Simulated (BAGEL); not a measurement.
**C2H3FO2 (SMILES O=CC(O)F): HF/3-21G (density fitting with qzvpp-jkfit)**

Aim: the energy change on altering one bond length of C2H3FO2 at HF/3-21G (density fitting with qzvpp-jkfit), from 2 runs. 

Program for the calculation: BAGEL 1.2.2.

1 further run of the same task is left out (set aside as unsound or not needed).

## (1) The molecule

The species is C2H3FO2 (8 atoms), meant as a singlet with charge 0. As SMILES, `O=CC(O)F`. The coordinates come from a PBE0-D4/def2-TZVP relaxation. This is one conformer, not always the lowest.

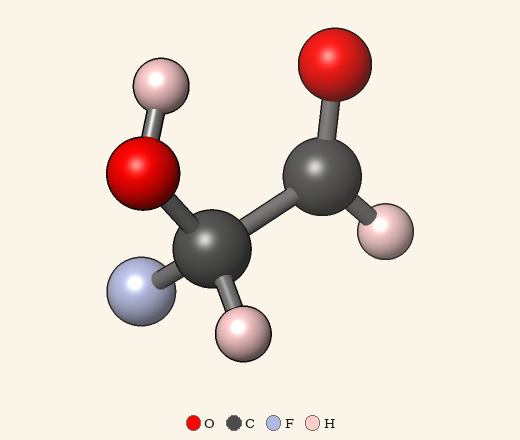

The structure, seen from a chosen angle (oxygen red, carbon dark grey, fluorine light blue, hydrogen pink).

## (2) The energy at HF/3-21G (density fitting with qzvpp-jkfit)

input.json reads:

```json
{ "bagel" : [

{
  "title" : "molecule",
  "basis" : "3-21g",
  "df_basis" : "qzvpp-jkfit",
  "angstrom" : "true",
  "geometry" : [
    { "atom" : "O", "xyz" : [   -1.673800,    0.110900,    0.448400 ] },
    { "atom" : "C", "xyz" : [   -0.838400,    0.291600,   -0.390900 ] },
    { "atom" : "C", "xyz" : [    0.635600,    0.020900,   -0.098700 ] },
    { "atom" : "O", "xyz" : [    0.831500,   -0.325400,    1.191700 ] },
    { "atom" : "F", "xyz" : [    0.966700,   -1.012000,   -0.970700 ] },
    { "atom" : "H", "xyz" : [   -1.087100,    0.609700,   -1.419300 ] },
    { "atom" : "H", "xyz" : [    1.280000,    0.865200,   -0.364300 ] },
    { "atom" : "H", "xyz" : [   -0.022200,   -0.617900,    1.548000 ] }
  ]
},
{ "title" : "hf" },
{ "title" : "print", "file" : "orbitals.molden", "orbitals" : "true" }

]}
```

Command:

```console
$ BAGEL_NUM_THREADS=1 BAGEL input.json > input.out
```

Output:

```text
* using 1 threads per process

  ===============================================================
  ===============================================================

  *** Geometry ***

  { "atom" : "O", "xyz" : [     -3.163024,      0.209571,      0.847353 ] },
  { "atom" : "C", "xyz" : [     -1.584346,      0.551044,     -0.738694 ] },
  { "atom" : "C", "xyz" : [      1.201110,      0.039495,     -0.186516 ] },
  { "atom" : "O", "xyz" : [      1.571307,     -0.614917,      2.251987 ] },
  { "atom" : "F", "xyz" : [      1.826798,     -1.912403,     -1.834357 ] },
  { "atom" : "H", "xyz" : [     -2.054321,      1.152166,     -2.682088 ] },
  { "atom" : "H", "xyz" : [      2.418849,      1.634991,     -0.688427 ] },
  { "atom" : "H", "xyz" : [     -0.041952,     -1.167662,      2.925296 ] },

  Number of auxiliary basis functions:      435

  Since a DF basis is specified, we compute 2- and 3-index integrals:
    o Being stored without compression. Storage requirement is 0.009 GB

  Number of basis functions:       51
  Number of electrons      :       40

    * METHOD: MOLECULE                             0.12

  *** RHF ***

  === Nuclear Repulsion ===
   179.5900692650

      * DIIS with orbital gradients will be used.

  === RHF iteration (3-21g) ===
      0       -324.58243709          0.03355774           0.02
      1       -324.70403863          0.02486598           0.02
      2       -324.80510070          0.00282162           0.02
      3       -324.80737606          0.00146765           0.02
      4       -324.80795561          0.00037082           0.02
      5       -324.80806556          0.00010540           0.02
      6       -324.80807212          0.00003196           0.02
      7       -324.80807265          0.00001094           0.02
      8       -324.80807273          0.00000616           0.02
      9       -324.80807275          0.00000262           0.02
     10       -324.80807276          0.00000145           0.02
     11       -324.80807276          0.00000077           0.02
     12       -324.80807276          0.00000034           0.02
     13       -324.80807276          0.00000012           0.02
     14       -324.80807276          0.00000005           0.02
     15       -324.80807276          0.00000002           0.02
     16       -324.80807276          0.00000001           0.02
    * SCF iteration converged.

    * Permanent dipole moment:
           (    0.240916,    -0.703959,     0.487380) a.u.

    * METHOD: HF                                   0.45

    * METHOD: PRINT                                0.00

  ===============================================================
```

Run time: 0.73 s. Hardware: 1 thread of Intel Xeon 6975P-C (Granite Rapids), shared host; peak memory 0.079 GiB.

## (3) The distorted shape

calc.json reads:

```json
{ "bagel" : [

{
  "title" : "molecule",
  "basis" : "3-21g",
  "df_basis" : "qzvpp-jkfit",
  "angstrom" : true,
  "geometry" : [
    { "atom" : "O", "xyz" : [   -2.410794,    0.246249,    0.302301 ] },
    { "atom" : "C", "xyz" : [   -1.575394,    0.426949,   -0.536999 ] },
    { "atom" : "C", "xyz" : [    0.635600,    0.020900,   -0.098700 ] },
    { "atom" : "O", "xyz" : [    0.831500,   -0.325400,    1.191700 ] },
    { "atom" : "F", "xyz" : [    0.966700,   -1.012000,   -0.970700 ] },
    { "atom" : "H", "xyz" : [   -1.824094,    0.745049,   -1.565399 ] },
    { "atom" : "H", "xyz" : [    1.280000,    0.865200,   -0.364300 ] },
    { "atom" : "H", "xyz" : [   -0.022200,   -0.617900,    1.548000 ] }
  ]
},
{ "title" : "hf" },
{ "title" : "print", "file" : "orbitals.molden", "orbitals" : true }

]}
```

Command:

```console
$ BAGEL_NUM_THREADS=1 BAGEL calc.json > calc.out
```

Output:

```text
* using 1 threads per process

  ===============================================================
  ===============================================================

  *** Geometry ***

  { "atom" : "O", "xyz" : [     -4.555740,      0.465343,      0.571266 ] },
  { "atom" : "C", "xyz" : [     -2.977063,      0.806817,     -1.014781 ] },
  { "atom" : "C", "xyz" : [      1.201110,      0.039495,     -0.186516 ] },
  { "atom" : "O", "xyz" : [      1.571307,     -0.614917,      2.251987 ] },
  { "atom" : "F", "xyz" : [      1.826798,     -1.912403,     -1.834357 ] },
  { "atom" : "H", "xyz" : [     -3.447038,      1.407939,     -2.958175 ] },
  { "atom" : "H", "xyz" : [      2.418849,      1.634991,     -0.688427 ] },
  { "atom" : "H", "xyz" : [     -0.041952,     -1.167662,      2.925296 ] },

  Number of auxiliary basis functions:      435

  Since a DF basis is specified, we compute 2- and 3-index integrals:
    o Being stored without compression. Storage requirement is 0.009 GB

  Number of basis functions:       51
  Number of electrons      :       40

    * METHOD: MOLECULE                             0.15

  *** RHF ***

  === Nuclear Repulsion ===
   160.7959898542

      * DIIS with orbital gradients will be used.

  === RHF iteration (3-21g) ===
      0       -324.47445910          0.03398016           0.03
      1       -324.57517976          0.02778708           0.03
      2       -324.70003168          0.00355128           0.02
      3       -324.70333042          0.00164255           0.03
      4       -324.70428393          0.00046988           0.03
      5       -324.70446812          0.00019418           0.02
      6       -324.70448950          0.00008297           0.03
      7       -324.70449410          0.00002263           0.03
      8       -324.70449442          0.00000731           0.03
      9       -324.70449445          0.00000303           0.02
     10       -324.70449446          0.00000149           0.03
     11       -324.70449446          0.00000088           0.03
     12       -324.70449446          0.00000052           0.03
     13       -324.70449446          0.00000025           0.02
     14       -324.70449446          0.00000010           0.03
     15       -324.70449446          0.00000004           0.03
     16       -324.70449446          0.00000002           0.02
     17       -324.70449446          0.00000001           0.02
    * SCF iteration converged.

    * Permanent dipole moment:
           (    0.203506,    -0.645580,     0.428769) a.u.

    * METHOD: HF                                   0.63

    * METHOD: PRINT                                0.01

  ===============================================================
```

Wall time 0.96 s (1 thread of Intel Xeon 6975P-C (Granite Rapids), shared host); peak memory 0.079 GiB.

## (4) What came out

Level: HF/3-21G (density fitting with qzvpp-jkfit).

| quantity | value |
| --- | --- |
| first shape: total energy | -324.80807 Eh |
| first shape: dipole moment | 2.26 D |
| first shape: HOMO energy | -12.32 eV |
| first shape: LUMO energy | 3.04 eV |
| first shape: HOMO–LUMO gap | 15.36 eV |
| distorted shape: total energy | -324.70449 Eh |
| distorted shape: dipole moment | 2.04 D |
| distorted shape: HOMO energy | -9.48 eV |
| distorted shape: LUMO energy | 2.80 eV |
| distorted shape: HOMO–LUMO gap | 12.28 eV |
| energy change with the C2–C3 bond stretched from 1.527 to 2.290 Å | 2.819 eV |

**Reading.** With the C2–C3 bond stretched from 1.527 to 2.290 Å the energy rises by 2.82 eV (272 kJ/mol). The first shape isn't relaxed at this level, so the change isn't measured from a minimum.
